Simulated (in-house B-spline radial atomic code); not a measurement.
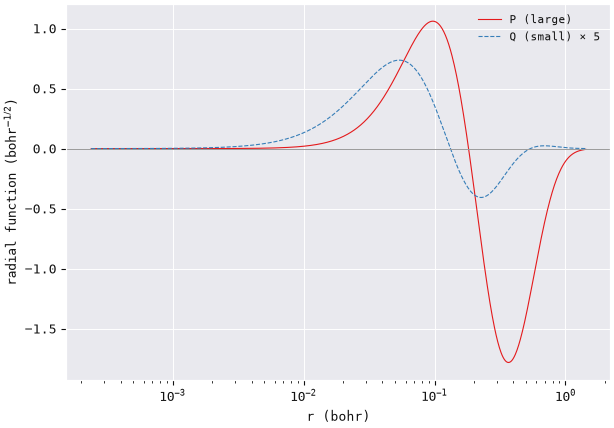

The Po²⁴⁺ ion in the configuration [Kr] 4d10 4f14. All numbers are computed, not measured: Dirac-Hartree-Fock, average of configuration, Fermi nucleus, basis-set limit (an in-house B-spline radial code).

The plot shows the large and small radial components of one occupied spinor.

Question: Which spinor (n, l, j) is it?

Answer: It is 4d3/2. The spinor has κ = 2: the large component has l = 2 and 1 radial node (r = 0.182 bohr), the small one has l = 1. The small component carries 0.23 % of the norm; ⟨r⟩ = 0.399 bohr and the eigenvalue is −1111 eV. The nodes of P give n − l − 1 and its extent picks the shell; Q has as many nodes as P for κ < 0 and one more for κ > 0.

A run of the calculation behind this needed 1.5 s of wall time on one thread (processor not recorded).
